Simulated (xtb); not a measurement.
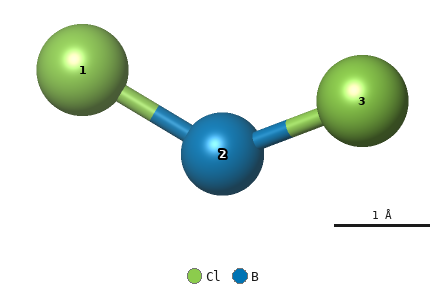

**Figure 1.** The input geometry (ball-and-stick view, seen at a tilt; atoms are numbered from 1 in the order of the input). Bond lengths as drawn: B–Cl 1.72 Å.

**Run report: BCl2, single-point calculation**

System: BCl2, multiplicity 2.
Method: GFN2-xTB (xtb 6.7.1 later snapshot).

The geometry comes from this level: PBE0-D4/def2-TZVP.

**Output**
```
* xtb version 6.7.1
   ID    Z sym.   atoms
    1   17 cl     1, 3
    2    5 b      2

           -------------------------------------------------
          |                Calculation Setup                |
           -------------------------------------------------

          program call               : xtb coord --scc --uhf 1 --gfn 2 --input xcontrol
          coordinate file            : coord
          omp threads                :                     1

           -------------------------------------------------
          |                 G F N 2 - x T B                 |
           -------------------------------------------------

      * Hamiltonian:
        H0-scaling (s, p, d)           1.850000    2.230000    2.230000
        zeta-weighting                 0.500000
      * Dispersion:
        s8                             2.700000
        a1                             0.520000
        a2                             5.000000
        s9                             5.000000
      * Repulsion:
        kExp                           1.500000    1.000000
        rExp                           1.000000
      * Coulomb:
        alpha                          2.000000
        third order                    shell-resolved
        anisotropic                    true
        a3                             3.000000
        a5                             4.000000
        cn-shift                       1.200000
        cn-exp                         4.000000
        max-rad                        5.000000

          ...................................................
          :                      SETUP                      :
          :.................................................:
          :  # basis functions                  24          :
          :  # atomic orbitals                  22          :
          :  # shells                            8          :
          :  # electrons                        17          :
          :  max. iterations                   250          :
          :  Hamiltonian                  GFN2-xTB          :
          :  restarted?                      false          :
          :  GBSA solvation                  false          :
          :  PC potential                    false          :
          :  electronic temp.          300.0000000     K    :
          :  accuracy                    1.0000000          :
          :  -> integral cutoff          0.2500000E+02      :
          :  -> integral neglect         0.1000000E-07      :
          :  -> SCF convergence          0.1000000E-05 Eh   :
          :  -> wf. convergence          0.1000000E-03 e    :
          :  Broyden damping             0.6000000          :
          :  net charge                          0          :
          :  unpaired electrons                  1          :
          ...................................................

 iter      E             dE          RMSdq      gap      omega  full diag
   1    -10.2700034 -0.102700E+02  0.964E+00    1.12       0.0  T
   2    -10.1930953  0.769081E-01  0.751E+00    1.34       1.0  T
   3    -10.2421154 -0.490201E-01  0.470E+00    1.55       1.0  T
   4    -10.3215070 -0.793916E-01  0.113E+00    1.76       1.0  T
   5    -10.3215864 -0.793740E-04  0.926E-01    1.75       1.0  T
   6    -10.3223390 -0.752610E-03  0.164E-01    1.72       1.0  T
   7    -10.3223486 -0.957767E-05  0.736E-02    1.71       1.0  T
   8    -10.3223486 -0.542402E-07  0.211E-02    1.71       2.7  T
   9    -10.3223492 -0.576212E-06  0.791E-03    1.71       7.3  T
  10    -10.3223495 -0.264427E-06  0.654E-04    1.71      88.3  T
  11    -10.3223495  0.108656E-09  0.468E-04    1.71     123.3  T

   *** convergence criteria satisfied after 11 iterations ***

         #    Occupation            Energy/Eh            Energy/eV
      -------------------------------------------------------------
         1        2.0000           -1.0672937             -29.0425
       ...           ...                  ...                  ...
         3        2.0000           -0.5314122             -14.4605
         4        2.0000           -0.4969529             -13.5228
         5        2.0000           -0.4809353             -13.0869
         6        2.0000           -0.4776151             -12.9966
         7        2.0000           -0.4499563             -12.2439
         8        2.0000           -0.4436257             -12.0717
         9        1.0000           -0.3285792              -8.9411 (HOMO)
        10                         -0.2656822              -7.2296 (LUMO)
        11                         -0.0673381              -1.8324
        12                         -0.0448390              -1.2201
        13                         -0.0004658              -0.0127
        14                         -0.0000576              -0.0016
       ...                                ...                  ...
        22                          0.3595112               9.7828
      -------------------------------------------------------------
                  HL-Gap            0.0628970 Eh            1.7115 eV
             Fermi-level           -0.3416166 Eh           -9.2959 eV

 SCC (total)                   0 d,  0 h,  0 min,  0.002 sec
 SCC setup                      ...        0 min,  0.000 sec (  1.929%)
 Dispersion                     ...        0 min,  0.000 sec (  0.595%)
 classical contributions        ...        0 min,  0.000 sec (  0.139%)
 integral evaluation            ...        0 min,  0.000 sec ( 15.065%)
 iterations                     ...        0 min,  0.001 sec ( 60.225%)
 molecular gradient             ...        0 min,  0.000 sec ( 17.740%)
 printout                       ...        0 min,  0.000 sec (  3.906%)

         :::::::::::::::::::::::::::::::::::::::::::::::::::::
         ::                     SUMMARY                     ::
         :::::::::::::::::::::::::::::::::::::::::::::::::::::
         :: total energy             -10.308517945523 Eh    ::
         :: gradient norm              0.017587602796 Eh/a0 ::
         :: HOMO-LUMO gap              1.711514501967 eV    ::
         ::.................................................::
         :: SCC energy               -10.322349458153 Eh    ::
         :: -> isotropic ES            0.022695776913 Eh    ::
         :: -> anisotropic ES         -0.000486397749 Eh    ::
         :: -> anisotropic XC         -0.001505237922 Eh    ::
         :: -> dispersion             -0.001665298208 Eh    ::
         :: repulsion energy           0.013831512630 Eh    ::
         :: add. restraining           0.000000000000 Eh    ::
         :: total charge              -0.000000000000 e     ::
         :::::::::::::::::::::::::::::::::::::::::::::::::::::

           -------------------------------------------------
          |                Property Printout                |
           -------------------------------------------------

    * Orbital Energies and Occupations

         #    Occupation            Energy/Eh            Energy/eV
      -------------------------------------------------------------
         1        2.0000           -1.0672937             -29.0425
         2        2.0000           -1.0666286             -29.0244
         3        2.0000           -0.5314122             -14.4605
         4        2.0000           -0.4969529             -13.5228
         5        2.0000           -0.4809353             -13.0869
         6        2.0000           -0.4776151             -12.9966
         7        2.0000           -0.4499563             -12.2439
         8        2.0000           -0.4436257             -12.0717
         9        1.0000           -0.3285792              -8.9411 (HOMO)
        10                         -0.2656822              -7.2296 (LUMO)
        11                         -0.0673381              -1.8324
        12                         -0.0448390              -1.2201
        13                         -0.0004658              -0.0127
        14                         -0.0000576              -0.0016
        15                         -0.0000326              -0.0009
        16                         -0.0000198              -0.0005
        17                          0.0004147               0.0113
        18                          0.0012543               0.0341
        19                          0.0120153               0.3270
        20                          0.0249634               0.6793
       ...                                ...                  ...
        22                          0.3595112               9.7828
      -------------------------------------------------------------
                  HL-Gap            0.0628970 Eh            1.7115 eV
             Fermi-level           -0.3416166 Eh           -9.2959 eV

     #   Z          covCN         q      C6AA      α(0)
     1  17          0.870    -0.156   103.988    15.600
     2   5          1.646     0.312    35.675    12.587
     3  17          0.870    -0.156   103.989    15.601

 Mol. C6AA /au·bohr⁶  :        688.520630
 Mol. C8AA /au·bohr⁸  :      28435.664418
 Mol. α(0) /au        :         43.788257

Wiberg/Mayer (AO) data.
largest (>0.10) Wiberg bond orders for each atom

 ---------------------------------------------------------------------------
     #   Z sym  total        # sym  WBO       # sym  WBO       # sym  WBO
 ---------------------------------------------------------------------------
     1  17      1.347 --     2      1.271
     2   5      2.541 --     1      1.271     3      1.271
     3  17      1.347 --     2      1.271
 ---------------------------------------------------------------------------

Topologies differ in total number of bonds
Writing topology from bond orders to xtbtopo.mol

molecular dipole:
                 x           y           z       tot (Debye)
 q only:       -0.407      -0.025      -0.223
   full:        0.068       0.004       0.037       0.198
molecular quadrupole (traceless):
                xx          xy          yy          xz          yz          zz
 q only:        1.417       0.409      -2.667       0.175      -0.210       1.250
  q+dip:        0.767       0.291      -2.049      -0.369      -0.242       1.282
   full:        0.571       0.332      -2.332      -0.889      -0.338       1.761

           -------------------------------------------------
          | TOTAL ENERGY              -10.308517945523 Eh   |
          | GRADIENT NORM               0.017587602796 Eh/α |
          | HOMO-LUMO GAP               1.711514501967 eV   |
           -------------------------------------------------

------------------------------------------------------------------------
------------------------------------------------------------------------
 total:
 *  cpu-time:     0 d,  0 h,  0 min,  0.009 sec
 * ratio c/w:     1.000 speedup
 SCF:
 *  cpu-time:     0 d,  0 h,  0 min,  0.003 sec
 * ratio c/w:     1.000 speedup
```

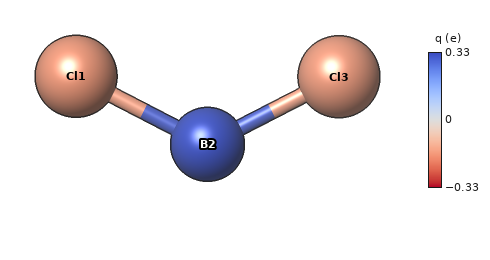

**Figure 2.** Mulliken charges, as the colour of each atom (ball-and-stick view, seen on its broad side; atoms are numbered from 1 in the order of the input). By element: Cl −0.16 and B +0.31 e.

The run was set up as follows.

**The input (coord)**
```
$coord
      0.702033255298     -2.882966175729      0.056691783739  cl
     -0.876643949214     -0.095053224069     -0.485470641416  b
      0.154012679157      2.855565146922      0.403834472833  cl
$end
```

**File xcontrol**
```
$scc
   broydamp=0.6
$end
```

Command:
```bash
xtb coord --scc --uhf 1 --gfn 2 --input xcontrol | tee xtb.out
```

**Summary**

| quantity | value |
| --- | --- |
| outcome | converged |
| electrons treated | 17 |
| total energy | −10.308518 hartree |
| dispersion energy | −0.001665 hartree |
| basis functions | 24 |
| dipole moment | 0.20 D |
| hardware | 1 thread of Arm Neoverse V1, 24 GiB of memory available, shared host |
| peak memory | 0.072 GiB |

**Remarks**

Settings noted for this run: method = gfn2-xtb; task = energy; x = {"broyden_damping": 0.6}. Also noted for this run: no spin polarisation: high-spin states lie too high.
